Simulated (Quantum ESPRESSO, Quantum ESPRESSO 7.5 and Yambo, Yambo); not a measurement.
# ZrSeS (1T monolayer (Janus)): G0W0 with Yambo, start to end

Wanted: ground state, empty states, screening and self-energy for ZrSeS (1T monolayer (Janus)).

Main program and level: Quantum ESPRESSO 7.5 and Yambo 5.3.0; PBE and many-body steps on it, plane waves.

### 1. The starting structure

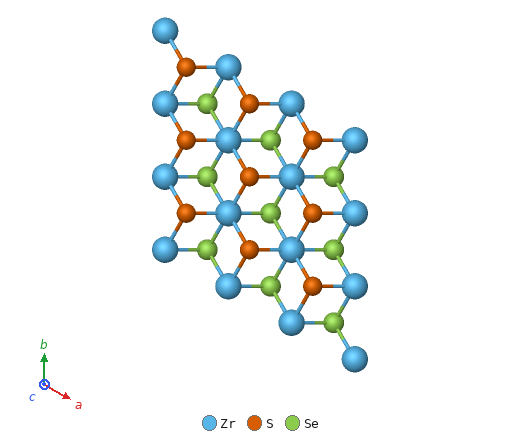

Start, viewed from above; zirconium blue, sulfur orange, selenium green. 3×3×1 cells are drawn. Some periodic images of atoms are drawn too.

The cell holds 3 atoms: 1 Zr, 1 S and 1 Se. Cell: a = 3.748 Å, b = 3.748 Å, c = 16.000 Å, α = 90.0°, β = 90.0°, γ = 120.0°. Vacuum lies along c.

The structure was relaxed with PBE. The runs that relaxed it are not among those shown.

### 2. Ground state

This step: Quantum ESPRESSO 7.5; DFT, PBE, plane waves, norm-conserving pseudopotentials.

The ground-state density comes first.

pw.in

```
&control
  calculation = 'scf'
  prefix = 'x'
  outdir = 'o'
  pseudo_dir = 'pseudo'
/
&system
  ibrav = 0
  nat = 3
  ntyp = 3
  ecutwfc = 104.0
  nbnd = 26
  force_symmorphic = .true.
/
&electrons
  conv_thr = 1e-10
  electron_maxstep = 80
  mixing_beta = 0.5
/
ATOMIC_SPECIES
  Zr 91.224 Zr.upf
  S 32.06 S.upf
  Se 78.971 Se.upf
CELL_PARAMETERS angstrom
  3.7479602731 0.0000000002 0.0000000000
  -1.8739801368 3.2458288088 0.0000000000
  0.0000000000 0.0000000000 16.0000000000
ATOMIC_POSITIONS crystal
  Zr 0.0000000000 0.0000000000 0.5051880400
  S 0.3333333333 0.6666666667 0.5917507882
  Se 0.6666666667 0.3333333333 0.4030611718
K_POINTS automatic
  9 9 1 0 0 0
```

Run with:

```bash
> OMP_NUM_THREADS=1 mpirun -n 4 pw.x -nk 4 -in pw.in > pw.out
```

Log:

```text
Program PWSCF v.7.5 starts

     This program is part of the open-source Quantum ESPRESSO suite
     for quantum simulation of materials; please cite
         "P. Giannozzi et al., J. Phys.:Condens. Matter 21 395502 (2009);
         "P. Giannozzi et al., J. Phys.:Condens. Matter 29 465901 (2017);
         "P. Giannozzi et al., J. Chem. Phys. 152 154105 (2020);
     in publications or presentations arising from this work. More details at
     Message from routine setup:
     using ibrav=0 with symmetry is DISCOURAGED, use correct ibrav instead

     G-vector sticks info

     bravais-lattice index     =            0
     lattice parameter (alat)  =       7.0826  a.u.
     unit-cell volume          =    1313.5215 (a.u.)^3
     number of atoms/cell      =            3
     number of atomic types    =            3
     number of electrons       =        42.00
     number of Kohn-Sham states=           26
     kinetic-energy cutoff     =     104.0000  Ry
     charge density cutoff     =     416.0000  Ry
     scf convergence threshold =      1.0E-10
     mixing beta               =       0.5000
     number of iterations used =            8  plain     mixing
     Exchange-correlation= PBE
                           (   1   4   3   4   0   0   0)

     celldm(1)=   7.082618  celldm(2)=   0.000000  celldm(3)=   0.000000
     celldm(4)=   0.000000  celldm(5)=   0.000000  celldm(6)=   0.000000

     crystal axes: (cart. coord. in units of alat)
               a(1) = (   1.000000   0.000000   0.000000 )
               a(2) = (  -0.500000   0.866025   0.000000 )
               a(3) = (   0.000000   0.000000   4.268989 )

     reciprocal axes: (cart. coord. in units 2 pi/alat)
               b(1) = (  1.000000  0.577350 -0.000000 )
               b(2) = ( -0.000000  1.154701  0.000000 )
               b(3) = (  0.000000 -0.000000  0.234248 )
     Pseudo is Norm-conserving + core correction, Zval = 12.0
     Generated using ONCVPSP code by D. R. Hamann
     Using radial grid of 1622 points,  6 beta functions with:
     Pseudo is Norm-conserving + core correction, Zval =  6.0
     Generated using ONCVPSP code by D. R. Hamann
     Using radial grid of 1146 points,  6 beta functions with:
     Pseudo is Norm-conserving + core correction, Zval = 24.0
     Generated using ONCVPSP code by D. R. Hamann
     Using radial grid of 1214 points,  6 beta functions with:
     Zr               12.00    91.22400     Zr( 1.00)
     S                 6.00    32.06000     S ( 1.00)
     Se               24.00    78.97100     Se( 1.00)

      6 Sym. Ops. (no inversion) found

   Cartesian axes

     site n.     atom                  positions (alat units)
         1        Zr     tau(   1) = (   0.0000000   0.0000000   2.1566420  )
         2        S      tau(   2) = (  -0.0000000   0.5773503   2.5261774  )
         3        Se     tau(   3) = (   0.5000000   0.2886751   1.7206636  )

     number of k points=    12
                       cart. coord. in units 2pi/alat
        k(    1) = (   0.0000000   0.0000000   0.0000000), wk =   0.0246914
        k(    2) = (  -0.0000000   0.1283001   0.0000000), wk =   0.1481481
        k(    3) = (  -0.0000000   0.2566001   0.0000000), wk =   0.1481481
        k(    4) = (  -0.0000000   0.3849002   0.0000000), wk =   0.1481481
        k(    5) = (  -0.0000000   0.5132002   0.0000000), wk =   0.1481481
        k(    6) = (   0.1111111   0.1924501   0.0000000), wk =   0.1481481
        k(    7) = (   0.1111111   0.3207501   0.0000000), wk =   0.2962963
        k(    8) = (   0.1111111   0.4490502   0.0000000), wk =   0.2962963
        k(    9) = (   0.1111111   0.5773503   0.0000000), wk =   0.1481481
        k(   10) = (   0.2222222   0.3849002   0.0000000), wk =   0.1481481
        k(   11) = (   0.2222222   0.5132002   0.0000000), wk =   0.2962963
        k(   12) = (   0.3333333   0.5773503   0.0000000), wk =   0.0493827

     Dense  grid:   188069 G-vectors     FFT dimensions: (  45,  45, 200)

     Initial potential from superposition of free atoms

     starting charge      41.9975, renormalised to      42.0000
     Starting wfcs are   27 randomized atomic wfcs

     per-process dynamical memory:   136.0 Mb

     Self-consistent Calculation

     iteration #  1     ecut=   104.00 Ry     beta= 0.50

     Threshold (ethr) on eigenvalues was too large:
     Diagonalizing with lowered threshold

     total energy              =    -800.11862264 Ry
     estimated scf accuracy    <       0.17103530 Ry

     iteration #  2     ecut=   104.00 Ry     beta= 0.50

     total energy              =    -800.13964888 Ry
     estimated scf accuracy    <       0.07617001 Ry

     iteration #  3     ecut=   104.00 Ry     beta= 0.50

     total energy              =    -800.15874346 Ry
     estimated scf accuracy    <       0.02471129 Ry

     iteration #  4     ecut=   104.00 Ry     beta= 0.50

     total energy              =    -800.16149487 Ry
     estimated scf accuracy    <       0.00162539 Ry

     iteration #  5     ecut=   104.00 Ry     beta= 0.50

     total energy              =    -800.16151897 Ry
     estimated scf accuracy    <       0.00431980 Ry

     iteration #  6     ecut=   104.00 Ry     beta= 0.50

     total energy              =    -800.16197266 Ry
     estimated scf accuracy    <       0.00010709 Ry

     iteration #  7     ecut=   104.00 Ry     beta= 0.50

     total energy              =    -800.16198960 Ry
     estimated scf accuracy    <       0.00000251 Ry

     iteration #  8     ecut=   104.00 Ry     beta= 0.50

     total energy              =    -800.16199056 Ry
     estimated scf accuracy    <       0.00000136 Ry

     iteration #  9     ecut=   104.00 Ry     beta= 0.50

     total energy              =    -800.16199073 Ry
     estimated scf accuracy    <       0.00000004 Ry

     iteration # 10     ecut=   104.00 Ry     beta= 0.50

     total energy              =    -800.16199074 Ry
     estimated scf accuracy    <       0.00000005 Ry

     iteration # 11     ecut=   104.00 Ry     beta= 0.50

     total energy              =    -800.16199075 Ry
     estimated scf accuracy    <          1.7E-10 Ry

     iteration # 12     ecut=   104.00 Ry     beta= 0.50

     total energy              =    -800.16199075 Ry
     estimated scf accuracy    <          1.5E-10 Ry

     iteration # 13     ecut=   104.00 Ry     beta= 0.50

     End of self-consistent calculation

          k = 0.0000 0.0000 0.0000 ( 23595 PWs)   bands (ev):

  -207.4216-146.9073-146.9073-146.8952 -49.8569 -47.0893 -47.0893 -47.0784
   -47.0784 -47.0714 -27.8984 -27.7791 -27.7791 -13.3032 -12.3035  -4.5071
    -3.3690  -3.3690  -1.6201  -0.5337  -0.5337   0.7311   0.7311   1.5436
     4.2020   4.2020

          k =-0.0000 0.1283 0.0000 ( 23574 PWs)   bands (ev):

  -207.4216-146.9073-146.9073-146.8952 -49.8554 -47.0892 -47.0892 -47.0784
   -47.0784 -47.0713 -27.8930 -27.8038 -27.7845 -13.1915 -12.3089  -4.3619
    -3.6108  -3.3090  -1.4929  -1.2488  -0.8899   0.8081   1.1487   1.7628
     3.6179   4.1199

          k =-0.0000 0.2566 0.0000 ( 23578 PWs)   bands (ev):

  -207.4216-146.9073-146.9073-146.8952 -49.8515 -47.0890 -47.0890 -47.0784
   -47.0783 -47.0712 -27.8805 -27.8644 -27.7978 -12.9019 -12.3158  -4.0982
    -3.8523  -3.1926  -2.6556  -1.3446  -1.2050   0.6168   1.7367   2.0955
     3.3876   4.0778

          k =-0.0000 0.3849 0.0000 ( 23546 PWs)   bands (ev):

     [... further k-points ...]

     highest occupied, lowest unoccupied level (ev):    -0.5337    0.2421

!    total energy              =    -800.16199075 Ry
     estimated scf accuracy    <          3.8E-12 Ry

     The total energy is the sum of the following terms:
     one-electron contribution =   -2064.47139862 Ry
     hartree contribution      =     999.40711155 Ry
     xc contribution           =     -84.05183638 Ry
     ewald contribution        =     348.95413269 Ry

     convergence has been achieved in  13 iterations

     XML data file, charge density, pseudopotentials, collected wavefunctions

=------------------------------------------------------------------------------=
   JOB DONE.
=------------------------------------------------------------------------------=
```

Wall time 50 s (4 MPI ranks of Arm Neoverse V1, shared host); peak memory 0.87 GiB; 3.3 min of CPU time.

Numbers from this step:

- total energy: -10886.7585 eV
- gap: 0.7757 eV
- k of the valence top: 0, 0, 0
- k of the conduction bottom: 0, 0.4444, 0
- least direct gap: 1.265 eV

The gap is indirect, with the least direct gap 0.49 eV higher.

### 3. Bands along the symmetry lines

Levels along a band path, at the cheap level, show where the edges lie and whether the meshes to come will hold them.

pw.in

```
&control
  calculation = 'bands'
  prefix = 'x'
  outdir = 'o'
  pseudo_dir = 'pseudo'
/
&system
  ibrav = 0
  nat = 3
  ntyp = 3
  ecutwfc = 104.0
  nbnd = 27
  force_symmorphic = .true.
/
&electrons
  conv_thr = 1e-9
  electron_maxstep = 80
  diago_full_acc = .true.
  diago_thr_init = 5e-6
/
ATOMIC_SPECIES
  Zr 91.224 Zr.upf
  S 32.06 S.upf
  Se 78.971 Se.upf
CELL_PARAMETERS angstrom
  3.7479602731 0.0000000002 0.0000000000
  -1.8739801368 3.2458288088 0.0000000000
  0.0000000000 0.0000000000 16.0000000000
ATOMIC_POSITIONS crystal
  Zr 0.0000000000 0.0000000000 0.5051880400
  S 0.3333333333 0.6666666667 0.5917507882
  Se 0.6666666667 0.3333333333 0.4030611718
K_POINTS crystal
  25
  0.00000000 0.00000000 0.00000000 1
  0.06250000 0.00000000 0.00000000 1
  0.12500000 0.00000000 0.00000000 1
  0.18750000 0.00000000 0.00000000 1
  0.25000000 0.00000000 0.00000000 1
  0.31250000 0.00000000 0.00000000 1
  0.37500000 0.00000000 0.00000000 1
  0.43750000 0.00000000 0.00000000 1
  0.50000000 0.00000000 0.00000000 1
  0.47916667 0.04166667 0.00000000 1
  0.45833333 0.08333333 0.00000000 1
  0.43750000 0.12500000 0.00000000 1
  0.41666666 0.16666666 0.00000000 1
  0.39583333 0.20833333 0.00000000 1
  0.37500000 0.25000000 0.00000000 1
  0.35416666 0.29166666 0.00000000 1
  0.33333333 0.33333333 0.00000000 1
  0.29166666 0.29166666 0.00000000 1
  0.25000000 0.25000000 0.00000000 1
  0.20833333 0.20833333 0.00000000 1
  0.16666666 0.16666666 0.00000000 1
  0.12500000 0.12500000 0.00000000 1
  0.08333333 0.08333333 0.00000000 1
  0.04166667 0.04166667 0.00000000 1
  0.00000000 0.00000000 0.00000000 1
```

Log:

```text
[banner, memory and clock lines left out]
Program PWSCF v.7.5 starts

     Atomic positions and unit cell read from directory:
     o/x.save/

     Message from routine setup:
     using ibrav=0 with symmetry is DISCOURAGED, use correct ibrav instead

     G-vector sticks info

     bravais-lattice index     =            0
     lattice parameter (alat)  =       7.0826  a.u.
     unit-cell volume          =    1313.5215 (a.u.)^3
     number of atoms/cell      =            3
     number of atomic types    =            3
     number of electrons       =        42.00
     number of Kohn-Sham states=           27
     kinetic-energy cutoff     =     104.0000  Ry
     charge density cutoff     =     416.0000  Ry
     Exchange-correlation= PBE
                           (   1   4   3   4   0   0   0)

     celldm(1)=   7.082618  celldm(2)=   0.000000  celldm(3)=   0.000000
     celldm(4)=   0.000000  celldm(5)=   0.000000  celldm(6)=   0.000000

     crystal axes: (cart. coord. in units of alat)
               a(1) = (   1.000000   0.000000   0.000000 )
               a(2) = (  -0.500000   0.866025   0.000000 )
               a(3) = (   0.000000   0.000000   4.268989 )

     reciprocal axes: (cart. coord. in units 2 pi/alat)
               b(1) = (  1.000000  0.577350 -0.000000 )
               b(2) = ( -0.000000  1.154701  0.000000 )
               b(3) = (  0.000000 -0.000000  0.234248 )
     Pseudo is Norm-conserving + core correction, Zval = 12.0
     Generated using ONCVPSP code by D. R. Hamann
     Using radial grid of 1622 points,  6 beta functions with:
     Pseudo is Norm-conserving + core correction, Zval =  6.0
     Generated using ONCVPSP code by D. R. Hamann
     Using radial grid of 1146 points,  6 beta functions with:
     Pseudo is Norm-conserving + core correction, Zval = 24.0
     Generated using ONCVPSP code by D. R. Hamann
     Using radial grid of 1214 points,  6 beta functions with:
     Zr               12.00    91.22400     Zr( 1.00)
     S                 6.00    32.06000     S ( 1.00)
     Se               24.00    78.97100     Se( 1.00)

      6 Sym. Ops. (no inversion) found

   Cartesian axes

     site n.     atom                  positions (alat units)
         1        Zr     tau(   1) = (   0.0000000   0.0000000   2.1566420  )
         2        S      tau(   2) = (  -0.0000000   0.5773503   2.5261774  )
         3        Se     tau(   3) = (   0.5000000   0.2886751   1.7206636  )

     number of k points=    25
                       cart. coord. in units 2pi/alat
        k(    1) = (   0.0000000   0.0000000   0.0000000), wk =   0.0800000
        k(    2) = (   0.0625000   0.0360844   0.0000000), wk =   0.0800000
        k(    3) = (   0.1250000   0.0721688   0.0000000), wk =   0.0800000
[...]
[... 13 further rows ...]
        k(   24) = (   0.0416667   0.0721688   0.0000000), wk =   0.0800000
        k(   25) = (   0.0000000   0.0000000   0.0000000), wk =   0.0800000

     Dense  grid:   188069 G-vectors     FFT dimensions: (  45,  45, 200)

     The potential is recalculated from file :
     o/x.save/charge-density

     Starting wfcs are   27 randomized atomic wfcs

     Band Structure Calculation

     End of band structure calculation

          k = 0.0000 0.0000 0.0000 ( 23595 PWs)   bands (ev):

  -207.4216-146.9073-146.9073-146.8952 -49.8570 -47.0893 -47.0893 -47.0784
   -47.0784 -47.0714 -27.8984 -27.7792 -27.7792 -13.3033 -12.3035  -4.5071
    -3.3690  -3.3690  -1.6201  -0.5337  -0.5337   0.7311   0.7311   1.5436
     4.1495   4.2020   4.2020

          k = 0.0625 0.0361 0.0000 ( 23582 PWs)   bands (ev):

  -207.4216-146.9073-146.9073-146.8952 -49.8565 -47.0893 -47.0893 -47.0784
   -47.0784 -47.0714 -27.8967 -27.7872 -27.7809 -13.2671 -12.3054  -4.4599
[...]
3.9289   4.1707   4.2656

          k = 0.1250 0.0722 0.0000 ( 23570 PWs)   bands (ev):

  -207.4216-146.9073-146.9073-146.8952 -49.8550 -47.0892 -47.0892 -47.0784
[...]
3.5423   4.1056   4.5500

[...]
k = 0.0417 0.0722 0.0000 ( 23581 PWs)   bands (ev):

  -207.4216-146.9073-146.9073-146.8952 -49.8563 -47.0893 -47.0893 -47.0784
[...]
3.8751   4.1372   4.3130

          k = 0.0000 0.0000 0.0000 ( 23595 PWs)   bands (ev):

  -207.4216-146.9073-146.9073-146.8952 -49.8570 -47.0893 -47.0893 -47.0784
   -47.0784 -47.0714 -27.8984 -27.7792 -27.7792 -13.3033 -12.3035  -4.5071
    -3.3690  -3.3690  -1.6201  -0.5337  -0.5337   0.7311   0.7311   1.5436
     4.1495   4.2020   4.2020

     XML data file, pseudopotentials, collected wavefunctions
```

The job ended after 26 s (4 MPI ranks; peak memory 0.66 GiB).

This step gave:

| Property | Result |
| --- | --- |
| gap | 0.7563 eV |
| k of the valence top | 0, 0, 0 |
| k of the conduction bottom | 0.5, 0, 0 |
| least direct gap | 1.265 eV |

The gap is 0.756 eV, −0.019 eV from the run before at this level.

The electronic bands at the labelled points (eV, zero at the top of the highest filled band):

| point | band 18 | band 19 | band 20 | band 21 | band 22 | band 23 | band 24 | band 25 |
| --- | --- | --- | --- | --- | --- | --- | --- | --- |
| Γ | -2.84 | -1.09 | 0.00 | 0.00 | 1.26 | 1.26 | 2.08 | 4.68 |
| M | -2.66 | -2.49 | -1.42 | -1.01 | 0.76 | 2.81 | 3.09 | 5.00 |
| K | -3.27 | -2.14 | -1.94 | -1.87 | 1.96 | 2.49 | 2.77 | 4.56 |
| Γ | -2.84 | -1.09 | 0.00 | 0.00 | 1.26 | 1.26 | 2.08 | 4.68 |

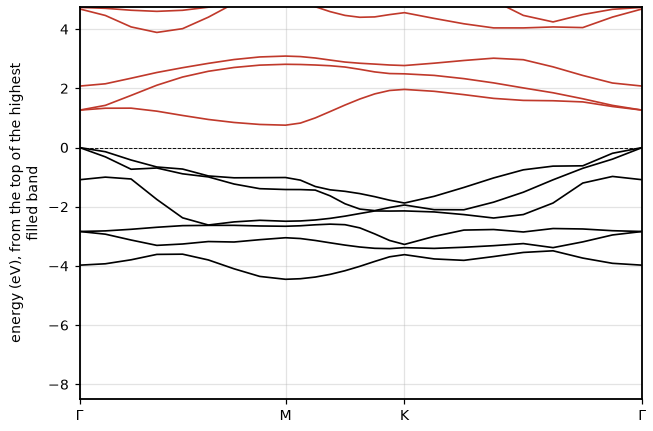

Electronic bands along the path; lines of filled and empty bands in two colours.

(Part 1 of 3 ends here.)

[Paths, hosts, dates, memory and timing lines, banners, echoed tables and standing remarks are left out of the program output.]

[Logs are printed without paths, hosts, clocks, repeated set-up lines and the standing remarks that a program may print on its own settings, such as how far it seeks lower states.]

[Runs of the session that timed out or met a known fault of the program may be left out.]

[Hosts, paths, dates, database ids (printed as entryN), source tags and the programs' standing remarks are cut or masked in the printed files.]
